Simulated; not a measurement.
# W$_{3}$N$_{2}$: band-structure calculation

System: W$_{3}$N$_{2}$ (P-62m, 5 atoms in the cell).
Method: DFT PBE, scalar-relativistic, plane waves, PAW, no spin polarisation.

The structure was made by a generator, so it may or may not be a known phase.

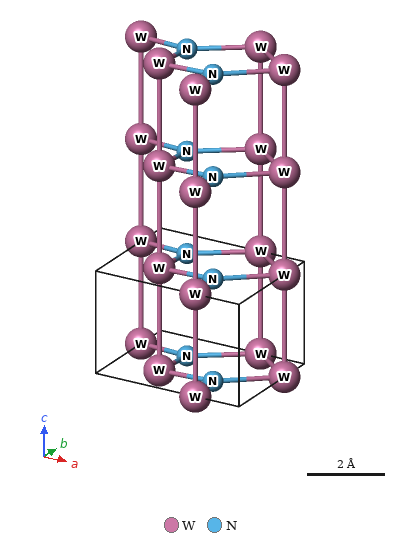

Fig. 1: The structure as given in the input (ball-and-stick view of the cell of the calculation, repeated 1 × 1 × 3, seen slightly off an axis). An atom can appear more than once, as a periodic image. Near neighbours in the periodic cell (some may lie outside the picture): W has 2 N at 1.94 Å and 4 W at 2.73 to 2.94 Å; N has 3 W at 1.94 Å.

## Results in brief

```csv
quantity,value
outcome,converged
space group (tolerance 0.01 Å),P-62m (189)
electrons treated,52
free energy,−31919.4520 eV
Fermi energy,16.227 eV
gap on the k-point mesh,none (metallic)
pressure,0.00 GPa
largest force (length of the vector),under 0.001 eV/Å
hardware,"1 thread of Intel Xeon @ 2.50GHz (Skylake/Cascade Lake), 189 GiB of memory available, shared host"
wall time,5.3 min
peak memory,0.7 GiB
```

## Remarks

Spin–orbit coupling is left out, which matters for W.

## Input file
```yaml
crystal:
  lattice:
    - [5.5563986857, 0.0, 0.0]
    - [-2.7781993429, 4.8119824154, 0.0]
    - [0.0, 0.0, 2.725834292]
  atoms:
    - { symbol: W, position: [0.694895763, 0.0, 0.0] }
    - { symbol: W, position: [0.0, 0.694895763, 0.0] }
    - { symbol: W, position: [0.305104237, 0.305104237, 0.0] }
    - { symbol: "N", position: [0.3333333333, 0.6666666667, 0.0] }
    - { symbol: "N", position: [0.6666666667, 0.3333333333, 0.0] }
basis:
  ecutwfc: 420
kpoints:
  mp_grid: { grid: [12, 12, 14] }
  band_path:
    path:
      - [[0.0, 0.0, 0.0], [0.5, 0.0, 0.0], [0.33333333, 0.33333333, 0.0], [0.0, 0.0, 0.0], [0.0, 0.0, 0.5], [0.5, 0.0, 0.5], [0.33333333, 0.33333333, 0.5], [0.0, 0.0, 0.5]]
      - [[0.5, 0.0, 0.5], [0.5, 0.0, 0.0]]
      - [[0.33333333, 0.33333333, 0.5], [0.33333333, 0.33333333, 0.0]]
    npoints: 14
hamiltonian:
  xc: pbe
scf:
  occupations: { method: gaussian, width: 0.1 }
  n_extra_bands: 12
output:
  forces: true
  stress: true
  eigenvalues: true
  populations: true
  dos: { projected: true, de: 0.02, nscf_kmesh: { grid: [15, 15, 17] } }
  bader: true
  write_density: true
  write_potential: true
  elf: true
  volumetric_format: npy
```

Run as:
```bash
dft run input.yaml --threads 1 --pin off --max-ram 2560MiB --backend cpu --events-out ev --progress --plain --runs-dir out
```

## Output
```
scf.n_extra_bands = 12 over 26 filled bands (N_el = 52.0): the run solves 38 bands
Engine: dft, x86_64-unknown-linux-gnu
Pseudopotentials: kind: paw
Pseudopotential: W, paw, valence charge 14, recommended cutoff 420 eV (normal), W.paw
Pseudopotential: N, paw, valence charge 5, recommended cutoff 420 eV (normal), N.paw
Functional definition: PBE
  parameter kappa = 0.804
  parameter beta = 0.06672455060314922
  exchange = pbe_x(kappa = kappa, mu = beta*pi^2/3)
  correlation = pbe_c(beta = beta)
Crystal: 5 atoms, lattice volume = 72.881 Å³
Basis set: ecut = 420 eV, 1449 PW (Γ), exchange–correlation on 80×80×40 points (8 copies of the dense FFT grid, shifted against one another)
Bands: 38, of which v1, the nominal top of the filled ones, is band 26 counted from 1 (25 counted from 0)
Symmetry: 12 space group operations
Space group: P-62m (ITA 189), of the structure as read, at distance tolerance 4.2e-5 Å
k-points: 152 of 2016 (time reversal used)
Non-local potential: W, projectors of the file, l = 0: 3, l = 1: 2, l = 2: 2, l = 3: 1
Non-local potential: N, projectors of the file, l = 0: 2, l = 1: 2, l = 2: 1
PAW form: soft (Blöchl's): semilocal exchange-correlation on the pseudo side does not see the compensation charge
PAW one-centre angular grid: W, 590 points (default); XC on 64 Gauss nodes
PAW one-centre angular grid: N, 110 points (default); XC on 64 Gauss nodes
Initial density: superposition of atomic densities (neutral atoms: chi_scale 0, normalization atom), corrected by the library's trained network
Initial wavefunctions: pseudopotential atomic-orbital guess
Functional: x = pbe(κ = 0.804, μ = 0.2195149727645171), c = pbe(β = 0.06672455060314922)
SCF iter   1: F=—  HF=-31919.461774 eV  |F-HF|=—  |Δ(HF+E_count)|=         —  Δρ=1.03e-2  dr2=4.90e-2  ethr=1.77e-3  ⟨swp⟩=5.4  Hψ=24437  notcnv=0  defer=128
preconditioner: auto → Kerker (q_TF=auto, 2.579 Å⁻¹)  [metal: Δε(μ)=0.005 eV  Ē_g=9.094 eV  σ=0.100 eV  W_gap=0.03  n_scr=14 (ndim 8)  ℏωp=23.0 eV  f_vac=0.000  D(μ)=5.04/eV (n_scr^D=68)]
SCF iter   2: F=—  HF=-31919.455389 eV  |F-HF|=—  |Δ(HF+E_count)|=   6.39e-3  Δρ=5.83e-3  dr2=1.89e-2  ethr=9.42e-5  ⟨swp⟩=1.0  Hψ=6992  notcnv=0  defer=133
SCF iter   3: F=—  HF=-31919.452097 eV  |F-HF|=—  |Δ(HF+E_count)|=   3.29e-3  Δρ=7.04e-4  dr2=4.36e-4  ethr=3.64e-5  ⟨swp⟩=2.1  Hψ=6213  notcnv=0  defer=133
SCF iter   4: F=—  HF=-31919.452032 eV  |F-HF|=—  |Δ(HF+E_count)|=   6.53e-5  Δρ=2.14e-4  dr2=4.32e-5  ethr=8.39e-7  ⟨swp⟩=2.0  Hψ=6917  notcnv=0  defer=133
SCF iter   5: F=—  HF=-31919.452044 eV  |F-HF|=—  |Δ(HF+E_count)|=   1.22e-5  Δρ=5.42e-5  dr2=2.49e-6  ethr=8.30e-8  ⟨swp⟩=2.1  Hψ=6856  notcnv=0  defer=133
SCF iter   6: F=—  HF=-31919.452044 eV  |F-HF|=—  |Δ(HF+E_count)|=   2.72e-7  Δρ=1.18e-5  dr2=1.03e-7  ethr=4.79e-9  ⟨swp⟩=2.1  Hψ=6479  notcnv=0  defer=133
SCF iter   7: F=-31919.452044 eV  HF=-31919.452044 eV  |F-HF|=2.51e-10  |Δ(HF+E_count)|=   9.31e-9  Δρ=2.31e-6  dr2=4.27e-9  ethr=1.92e-10  ⟨swp⟩=12.8  Hψ=34192  notcnv=0
SCF 1 converged in 7 iterations: F = -31919.452044 eV  dr2 = 4.27e-9
  greatest PAW one-centre occupation: 1.000 electrons in one spin orbital (limit 2), on the W atom at site 2 (counted from 0), in its partial waves of l = 0
```

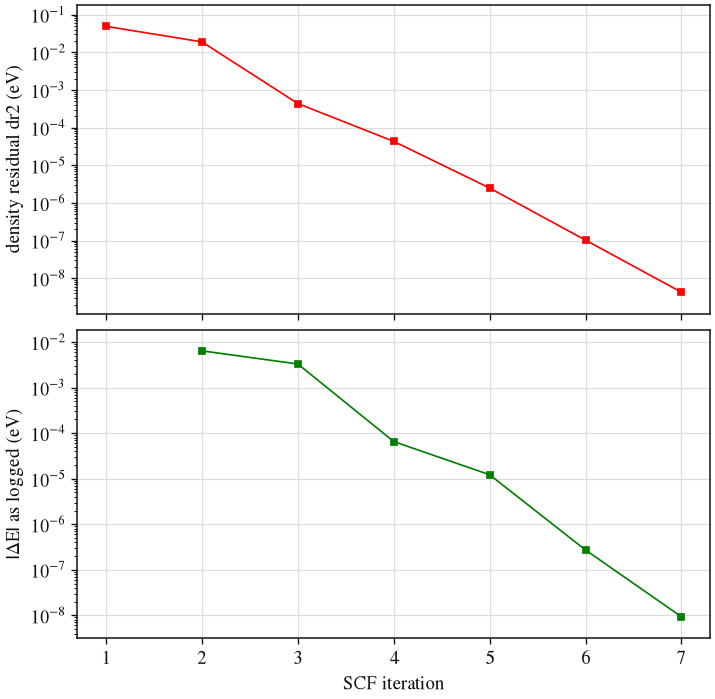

Fig. 2: Convergence of the self-consistent field: density residual dr2 and size of the energy change against the SCF iteration. The residual falls at every step.

```
NSCF: frozen V_eff on 129 k-points
NSCF: frozen V_eff on 243 k-points
SCF converged after 7 iterations
Free energy (F): -31919.452044 eV
Harris-Foulkes:  -31919.452044 eV  (|F-HF|=2.51e-10)
Internal energy: -31919.427745 eV  (E = F + TS)
E sigma→0 (E₀):  -31919.439894 eV
Entropy (-TS):   -0.024298 eV (-4.860 meV/atom)
Fermi energy:    16.227036 eV
--- Per-component energies (eV) ---
  E_band       = -451.500652
  E_kinetic    = 1604.708635
  E_local      = -2891.662630  (includes V_loc(G=0)·N_el)
  E_nonlocal   = 97.736461
  E_hartree    = 1006.201343
  E_xc         = -915.098806
  E_vxc        = -861.384651  (∫ρ·V_xc dr)
  E_paw        = -25942.376347  (= ΣΔE_a)
  E_vpaw       = -413.301941  (= ΣTr[D̂ρ^β])
  E_aug_tail   = 0.000031  (compensation charges beyond the density's cutoff)
  E_ewald      = -4878.936433
  E_smearing   = -0.024298  (= −TS)
  E_closure    = 0.000000  (closes the sum)
  Σ components = -31919.452044   (vs F -31919.452044, Δ=0.00e0)
--- Forces (eV/Å), atoms counted from 1 ---
  atom   1  W     -0.00013566    -0.00000000    -0.00000000
  atom   2  W      0.00006783    -0.00011749    -0.00000000
  atom   3  W      0.00006783     0.00011749    -0.00000000
  atom   4  N     -0.00000000    -0.00000000     0.00000000
  atom   5  N      0.00000000    -0.00000000     0.00000000
  max |Σ_I F_I| component: 1.45e-16 eV/Å
--- Stress (GPa, compression-positive) ---
       -0.000781       0.000000      -0.000000
        0.000000      -0.000781       0.000000
       -0.000000       0.000000       0.003114
  P = ⅓ Tr σ = 0.0005 GPa (0.005 kbar)
--- Band table (eV; the first three rows and the last of 152) ---
  k-point 0: bands = ["-58.1305", "-58.1050", "-58.1050", "-22.6522", "-22.6519", "-22.6519", "-22.6502", "-22.2895", "-22.2895", "-21.8145", "-21.7735", "-21.7735", "-0.1994", "0.8195", "9.6158", "9.6158", "10.5935", "10.7745", "10.7745", "12.4509", "12.4509", "13.0477", "13.5054", "13.5054", "13.7007", "14.1982", "17.9144", "17.9144", "18.0526", "18.9535", "18.9535", "19.1612", "19.3114", "19.3114", "21.2434", "21.4286", "22.0031", "25.7860"]
  k-point 1: bands = ["-58.1274", "-58.1020", "-58.1020", "-22.6472", "-22.6469", "-22.6469", "-22.6449", "-22.2852", "-22.2852", "-21.8621", "-21.8196", "-21.8196", "-0.1546", "0.8545", "9.6422", "9.6422", "10.7517", "10.8111", "10.8111", "12.7107", "12.7107", "12.9951", "13.4307", "13.5291", "13.5291", "14.1172", "17.5485", "17.5485", "18.0658", "18.9106", "19.0066", "19.0066", "19.1721", "19.1721", "21.1458", "21.4191", "22.4163", "26.0253"]
  k-point 2: bands = ["-58.1189", "-58.0935", "-58.0935", "-22.6331", "-22.6329", "-22.6329", "-22.6300", "-22.2730", "-22.2730", "-21.9937", "-21.9474", "-21.9474", "-0.0265", "0.9554", "9.7166", "9.7166", "10.9068", "10.9068", "11.1659", "12.6362", "12.7384", "13.4213", "13.4213", "13.6481", "13.6481", "14.1938", "16.8151", "16.8151", "17.9861", "18.4355", "18.4355", "18.5626", "19.3648", "19.3648", "20.7909", "21.4912", "23.3234", "26.5556"]
  k-point 151: bands = ["-58.0613", "-58.0474", "-58.0474", "-22.6977", "-22.6692", "-22.6692", "-22.5977", "-22.5977", "-22.5018", "-22.3952", "-22.2518", "-22.2518", "1.3082", "1.3082", "9.4115", "9.4273", "9.4273", "10.4061", "10.4061", "11.4281", "12.2708", "14.6934", "14.9556", "14.9556", "15.1048", "16.4726", "16.4726", "16.8167", "16.8167", "19.0583", "19.8061", "20.1484", "20.1484", "22.2861", "22.2861", "22.6333", "22.6333", "22.6585"]
--- Löwdin populations: 5 sites ---
  site symbol       q [e]
     0      W     13.5033
     1      W     13.5033
     2      W     13.5033
     3      N      5.5709
     4      N      5.5709
  spilling = 0.006700 (of n_electrons = 52.000000)
--- Bader charges: 5 sites ---
  site symbol  charge [e]  shift [e]
     0      W      0.8825     0.0025
     1      W      0.8825     0.0025
     2      W      0.8825     0.0025
     3      N     -1.3237     0.0037
     4      N     -1.3237     0.0037
  estimated error of the sums over rays = 5.8e-4 e
```

## File bader_charges.tsv
```
# site	symbol	x_ang	y_ang	z_ang	partial_charge_e	electrons	volume_ang3	relative_density_drop	shared_charge_e	partial_wave_shift_e
# quadrature_error_electrons = 5.8e-4
0	W	3.8611	0.0000	0.0000	0.88248	73.11752	17.16	-	0.88248	0.00249
1	W	-1.9306	3.3438	0.0000	0.88248	73.11752	17.16	-	0.88248	0.00249
2	W	0.8476	1.4682	0.0000	0.88249	73.11751	17.16	-	0.88249	0.00249
3	N	0.0000	3.2080	0.0000	-1.32372	8.32372	10.70	-	-1.32372	0.00373
4	N	2.7782	1.6040	0.0000	-1.32373	8.32373	10.70	-	-1.32373	0.00373
```

## File populations.tsv
```
# site	symbol	l	j	q
# orbitals = lowdin
# n_electrons = 52.000000
# spilling = 0.006700
0	W	0_5S	-	1.968185
0	W	0_6S	-	0.781641
0	W	1_5P	-	5.973580
0	W	2_5D	-	4.779856
1	W	0_5S	-	1.968185
1	W	0_6S	-	0.781641
1	W	1_5P	-	5.973580
1	W	2_5D	-	4.779856
2	W	0_5S	-	1.968185
2	W	0_6S	-	0.781641
2	W	1_5P	-	5.973580
2	W	2_5D	-	4.779856
3	N	0_2S	-	1.549509
3	N	1_2P	-	4.021405
4	N	0_2S	-	1.549509
4	N	1_2P	-	4.021405
```

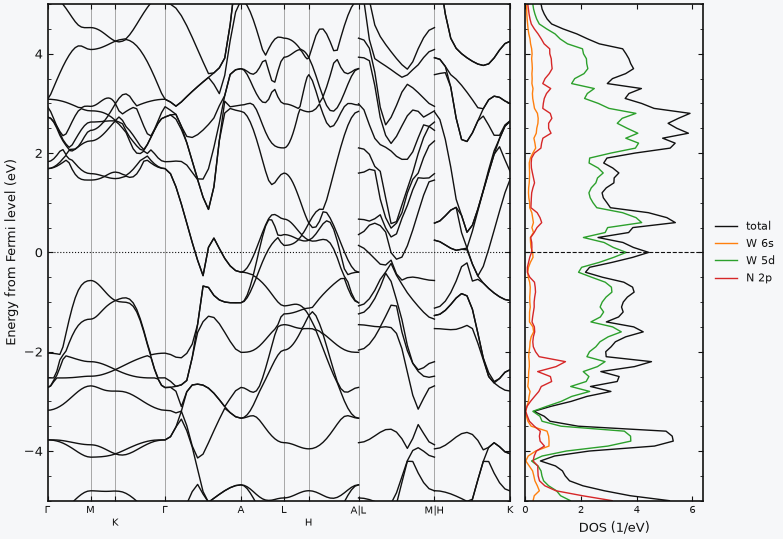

Fig. 3: Band structure along Γ–M–K–Γ–A–L–H–A|L–M|H–K and density of states (projected on Löwdin-orthogonalised atomic shells), with energies from the Fermi level. Bands cross the Fermi level: a metal at this level of theory.

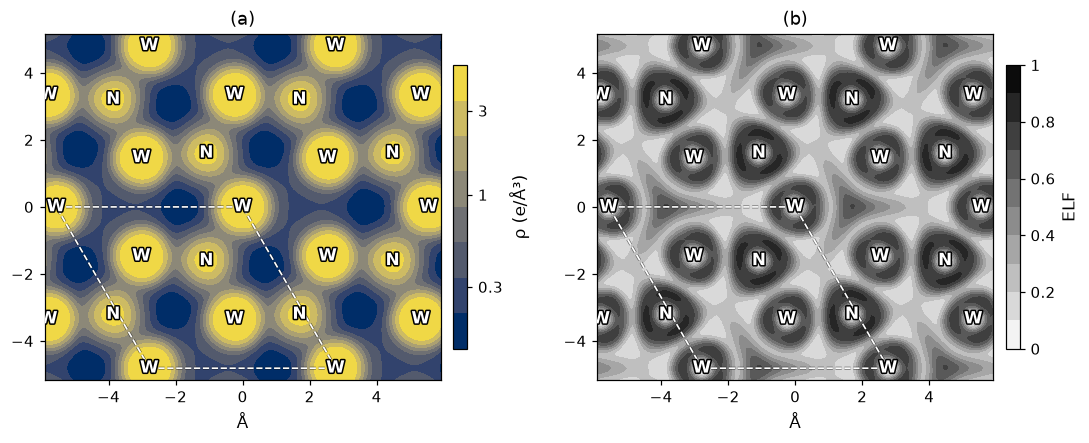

Fig. 4: (a) valence electron density; (b) ELF on the (001) plane of the conventional cell. Atoms in the plane: W and N. W–N (1.94 Å): the density is about 1.2 e/Å³ at the midpoint; the ELF is about 0.35 at the midpoint. W–W (2.94 Å): ρ at the midpoint is about 0.32 e/Å³; the ELF is about 0.45 at the midpoint (no shared electron pair). Away from the nuclei the density in this plane falls to 0.13 e/Å³ at its lowest. The strong features right at W lie inside the PAW spheres (semicore, d or f shells) and say nothing about bonding. Core electrons are frozen (PAW), so the fields are smoothed inside the atomic spheres.

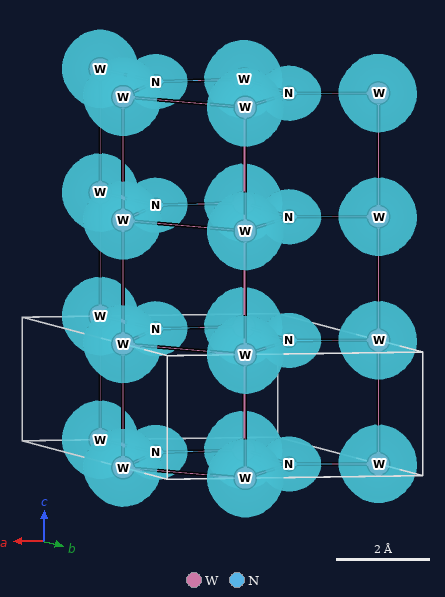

Fig. 5: Isosurface of the valence electron density at 1.5 e/Å³ (cyan), seen at an oblique angle. Sticks mark near contacts. The outline is the cell set on symmetry axes. At this value the density breaks into separate islands; it holds about 55 % of the electrons treated as valence (semicore included). It is pinched off along the W–N (1.94 Å), W–W (2.73 Å) and W–W (2.94 Å) contacts. On the grid the lowest density along these lines, outside the cores, is 1.1 e/Å³ (W–N, 1.94 Å), 0.46 e/Å³ (W–W, 2.73 Å) and 0.32 e/Å³ (W–W, 2.94 Å).
